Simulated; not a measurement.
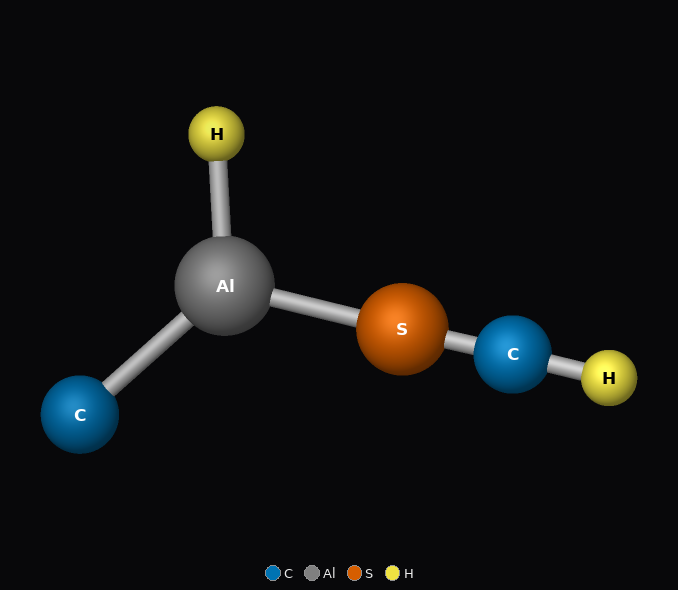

The picture shows the input geometry.

Input:

```yaml
crystal:
  periodic: [false, false, false]
  atoms:
    - {symbol: C, position_ang: [0.415190, 1.107332, -1.477287]}
    - {symbol: C, position_ang: [-1.394638, -2.465318, 0.982050]}
    - {symbol: Al, position_ang: [-0.259267, -0.726911, 1.034945]}
    - {symbol: S, position_ang: [0.151382, 0.399474, -0.525165]}
    - {symbol: H, position_ang: [0.638402, 1.718390, -2.321338]}
    - {symbol: H, position_ang: [0.448930, -0.032977, 2.306805]}
basis:
  gaussian: {orbitals: def2-SVPD}
total_charge: -1
hamiltonian: {xc: pbe, dispersion: d4}
relax: {f_tol: 0.03, max_steps: 250}
```

It was started with:

```sh
dft run in.yaml --threads 2 --pin off --events-out ev --progress --plain --max-ram 4352MiB
```

Output (its end):

```
965 factors; their error is unknown
mean field -19516.76956595 eV, -717.2280526069 hartree, gradient 2.3e-5 eV, S^2 0.000000; 1 other end points of the search recorded, 0 dependent functions left out
the calculation of the forces begins
reference -19516.76961541 eV, -717.2280544247 hartree; 22, 22 occupied and 85, 85 virtual orbitals, 965 factors
Total energy: -19516.94285707 eV, -717.2344209383 hartree
Atom 0 at     0.137410     0.943237    -2.312562 Å, force     0.003929     0.003801     0.009456 eV/Å
Atom 1 at     0.119718     0.071918     0.393315 Å, force    -0.000961    -0.003385     0.003973 eV/Å
Atom 2 at     0.115599    -0.473188     2.118562 Å, force     0.000371     0.000419    -0.001246 eV/Å
Atom 3 at     0.615929     1.226398    -0.738231 Å, force    -0.001194     0.002392    -0.012431 eV/Å
Atom 4 at    -0.458108    -0.011342    -2.336518 Å, force    -0.001492    -0.002605    -0.000468 eV/Å
Atom 5 at    -0.530550    -1.757034     2.875444 Å, force    -0.000653    -0.000622     0.000715 eV/Å
Dipole moment:     0.063386    -0.060882     0.524684 e Å
```

Cost: the run behind this (6 atoms in its input) took 27 s on 2 threads of Intel Xeon 6975P-C. The host was shared, so the time is rough. The program was a development build.
